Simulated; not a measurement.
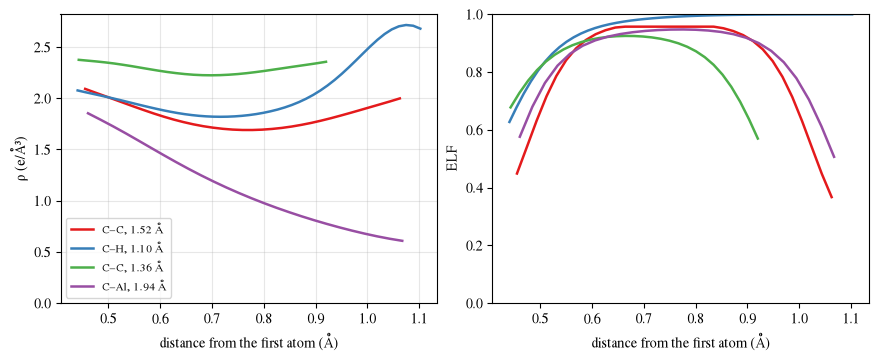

*C₄H₇Al (SMILES C1=[CH][AlH][CH2]C1). Electron density and ELF along straight lines between neighbouring atoms. The curves leave out the atomic cores.*

Geometry: PBE-D3(BJ)/def2-SVP.

Computed with isolated molecule in a Gaussian basis; Kohn-Sham density functional theory, functional PBE0.

Input file:

```
crystal:
  periodic: [false, false, false]
  atoms:
    - symbol: C
      position_ang: [-0.187268, 1.216101, 1.154716]
    - symbol: C
      position_ang: [-1.087574, 2.172851, 0.791345]
    - symbol: C
      position_ang: [-2.047286, -0.552435, 1.020006]
    - symbol: C
      position_ang: [-0.555926, -0.247981, 1.311167]
    - symbol: Al
      position_ang: [-2.769386, 1.232885, 0.561164]
    - symbol: H
      position_ang: [0.875993, 1.462504, 1.357457]
    - symbol: H
      position_ang: [-0.742458, 3.215378, 0.698760]
    - symbol: H
      position_ang: [-4.239994, 1.715446, 0.145384]
    - symbol: H
      position_ang: [-2.551140, -1.012528, 1.896452]
    - symbol: H
      position_ang: [-2.162764, -1.291670, 0.199093]
    - symbol: H
      position_ang: [0.117039, -0.843458, 0.651865]
    - symbol: H
      position_ang: [-0.269262, -0.565789, 2.340241]
basis:
  gaussian:
    orbitals: def2-TZVPD
hamiltonian:
  xc: {name: PBE0}
output: {forces: true, orbitals: {seedname: orbitals}}
```

Command:

```sh
dft run input.yaml --threads 2 --pin off --max-ram 4350MiB --events-out events.jsonl --progress --plain --runs-dir runs
```

Q: What can be read from the curves?

A: C–C (1.52 Å): ρ is about 1.7 e/Å³ halfway; the ELF peaks at about 0.95 between the atoms (a shared electron pair).
C–H (1.10 Å): the density is about 1.9 e/Å³ at the midpoint; the ELF climbs to about 1 towards the hydrogen, as it does in any bond to H: a covalent bond by its length.
C–C (1.36 Å): ρ at the midpoint is about 2.2 e/Å³; the ELF peaks at about 0.90 between the atoms: a covalent bond.
C–Al (1.94 Å): ρ is about 0.71 e/Å³ halfway; the ELF peaks at about 0.95 between the atoms, as expected for a shared but strongly polarised pair.

The run behind this (12 atoms in its input) took 8.7 s of wall time on 2 threads of Arm Neoverse V2. The host was shared, so the time is rough. The program was a development build.
